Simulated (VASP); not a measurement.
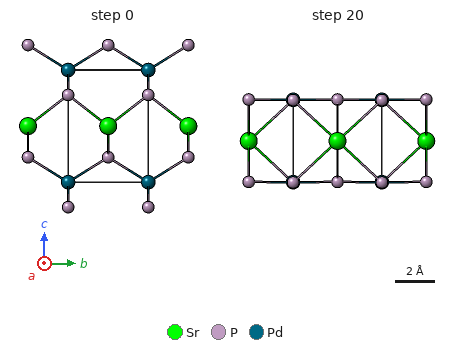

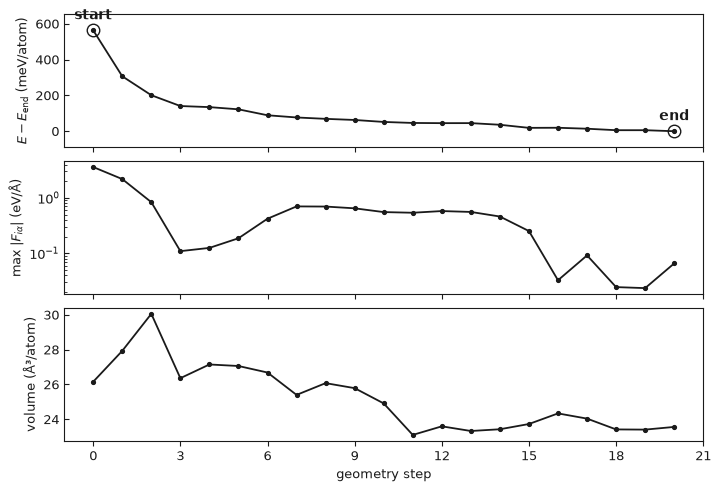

First and last geometry of a relaxation of a crystal of SrP$_{2}$Pd (a generated structure, set up in P-4m2), with the history of the run. A ball-and-stick model of the cell of the calculation, seen along the a axis.

The run lets cell and atoms move.

Computed with Kohn-Sham DFT of a periodic cell, PBE, VASP PAW PBE potentials, recommended in VASP 6.6.1.

Input file:
```
ALGO = Normal ; EDIFF = 1E-7
EDIFFG = -0.01 ; ENCUT = 600
GGA = PE ; IBRION = 2
ISIF = 3 ; ISMEAR = 0
LASPH = True ; LCHARG = False
LREAL = False ; LWAVE = False
NELM = 100 ; NSW = 40
PREC = Accurate ; SIGMA = 0.05
```

Launched with:
```bash
cat potpaw_PBE.64/Sr_sv/POTCAR potpaw_PBE.64/P/POTCAR potpaw_PBE.64/Pd/POTCAR > POTCAR
mpirun -np 1 vasp_std > vasp.out
```

> Read the history and describe the run.

The run was cut off at its time limit before the relaxation converged, so the last structure is only a point on the way. Over 20 geometry steps the energy falls by 564 meV per atom. The largest force component goes from 3.6 to 0.066 eV/Å. The pressure goes from 2.81 to 8.41 GPa. The largest moves relative to the cell, 0.95 Å, are those of P atoms. Pd and Sr stay in place. The volume changes by −9.9 %, with a = b 4.213 → 4.666 Å (+10.8 %), c 5.894 → 4.329 Å (−26.6 %). Some distances before and after: P–Sr 4.751 → 3.192 Å, P–Sr 2.667 → 3.172 Å, P–Pd 2.481 → 2.333 Å. New near contacts form: P–Sr (4.75 → 3.19 Å). Among the angles between lasting bonds that change: Pd–P–Pd 116.2° → 179.3°, P–Pd–P 116.2° → 179.3°, Sr–P–Pd 108.9° → 90.2°. The space group stays P-4m2 (No. 115).

```csv
step,"E − E(0), meV/atom","largest force component, eV/Å","pressure, GPa","volume, Å³/atom"
0,0.00,3.6036,2.81,26.158
1,-256.71,2.1851,-1.54,27.933
2,-362.44,0.8371,-4.64,30.059
3,-422.83,0.1095,2.51,26.362
4,-428.88,0.1253,0.43,27.150
5,-441.25,0.1870,0.26,27.062
6,-474.44,0.4212,-0.46,26.687
7,-486.70,0.7021,-2.51,25.402
8,-494.43,0.6979,-1.63,26.078
9,-500.69,0.6486,-1.39,25.790
10,-511.67,0.5546,-0.62,24.913
11,-517.36,0.5396,1.35,23.103
12,-518.44,0.5788,0.77,23.597
13,-518.28,0.5580,1.08,23.329
14,-527.50,0.4613,0.64,23.429
15,-544.72,0.2522,-0.60,23.730
16,-544.21,0.0327,-2.65,24.339
17,-549.56,0.0918,-1.73,24.040
18,-557.82,0.0246,0.50,23.419
19,-557.82,0.0236,0.54,23.408
20,-563.56,0.0658,8.41,23.562
```

The PBE cell relaxation behind this (4 atoms in its input) was stopped at its time limit after 25 min of wall time on one MPI rank of Intel Xeon Platinum 8175M (Skylake/Cascade Lake). The host was shared with other jobs.
